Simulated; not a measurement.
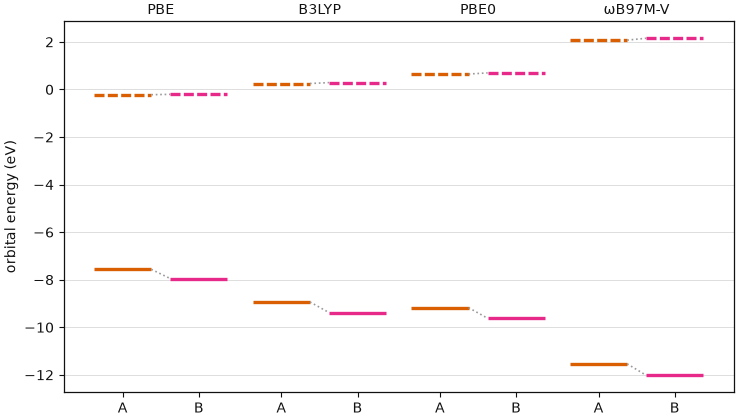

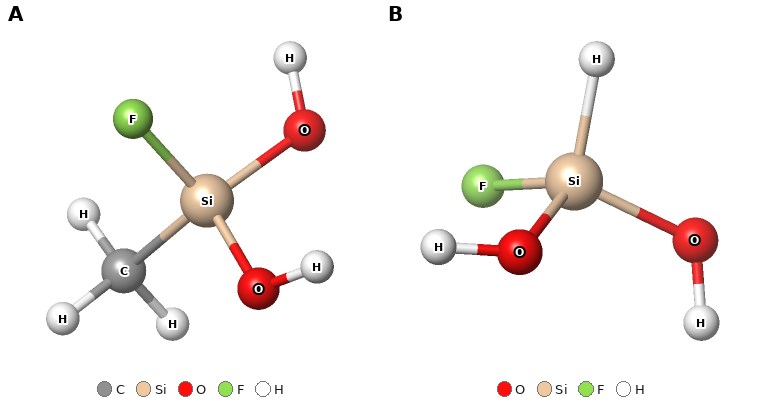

One change: A, CH₅FO₂Si (SMILES C[Si](O)(O)F), becomes B, SiH₃O₂F (SMILES O[SiH](O)F). CH₃ on Si is replaced by H. HOMO (solid) and LUMO (dashed) computed in def2-TZVPP at PBE0-D4/def2-TZVP geometries, both minima by their frequencies, gas phase. Empty levels above zero depend strongly on the basis.

**What does the change do to HOMO and LUMO?**

PBE: the HOMO falls by 0.39 eV, the LUMO rises by 0.02 eV, and the separation goes from 7.34 to 7.75 eV. B3LYP: the HOMO falls by 0.45 eV, the LUMO rises by 0.04 eV, and the separation goes from 9.18 to 9.67 eV. PBE0: the HOMO falls by 0.45 eV, the LUMO rises by 0.05 eV, and the separation goes from 9.82 to 10.32 eV. ωB97M-V: the HOMO falls by 0.48 eV, the LUMO rises by 0.08 eV, and the separation goes from 13.61 to 14.18 eV.

**Do the functionals agree on the effect?**

They agree on the direction for both levels; the HOMO shift lies between −0.48 and −0.39 eV and the LUMO shift between 0.02 and 0.08 eV, while the separations themselves differ by up to 6.4 eV between functionals.
